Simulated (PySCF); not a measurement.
## Single-point calculation, with input and output: C3H4 (charge +1)

The run: single-point calculation of C3H4, charge +1, multiplicity 2. Method and program: HF/3-21G, UHF (PySCF 2.14.0).

The geometry is that of the parent species in another charge or spin state. The geometry comes from this level: PBE0-D4/def2-TZVP.

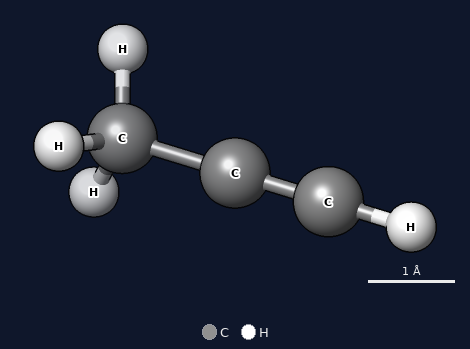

*The input geometry (ball-and-stick view, seen at a tilt).*

**The input (job.py)**
```python
from pyscf import gto, scf

system = gto.Mole()
system.atom = [
    ('C', (-1.347190, -0.669570, -0.791960)),
    ('C', (-0.396330, -0.196990, -0.233110)),
    ('C', (0.752130, 0.373790, 0.442180)),
    ('H', (-2.190260, -1.088470, -1.287720)),
    ('H', (1.261230, 1.096880, -0.199350)),
    ('H', (0.449670, 0.887820, 1.357540)),
    ('H', (1.470770, -0.403460, 0.712420)),
]
system.basis = '3-21g'
system.charge = 1
system.spin = 1
system.verbose = 3
system.max_memory = 1860
system.build()

myscf = scf.UHF(system)
myscf.conv_tol = 1e-10
myscf.kernel()
if not myscf.converged:
    myscf = myscf.newton().run(myscf.mo_coeff, myscf.mo_occ)

e_final = myscf.e_tot
print('E = %.10f Eh' % e_final)
```

Launch command:
```bash
OMP_NUM_THREADS=1 python job.py
```

**Output**
```
WARN: HOMO -0.277719290285546 >= LUMO -0.277719290285546

converged SCF energy = -114.882595465224  <S^2> = 0.75532204  2S+1 = 2.005315
E = -114.8825954652 Eh
```

**Summary**

```json
{"quantity": "outcome", "value": "converged"}
{"quantity": "total energy", "value": "−114.882595 hartree"}
{"quantity": "basis functions", "value": "35"}
{"quantity": "⟨S²⟩", "value": "0.755"}
{"quantity": "hardware", "value": "1 thread of Arm Neoverse V2, 24 GiB of memory available, shared host"}
{"quantity": "wall time", "value": "0.61 s"}
{"quantity": "peak memory", "value": "0.1 GiB"}
```

**Notes**

Further notes kept with the run: dipole of an ion depends on the origin.
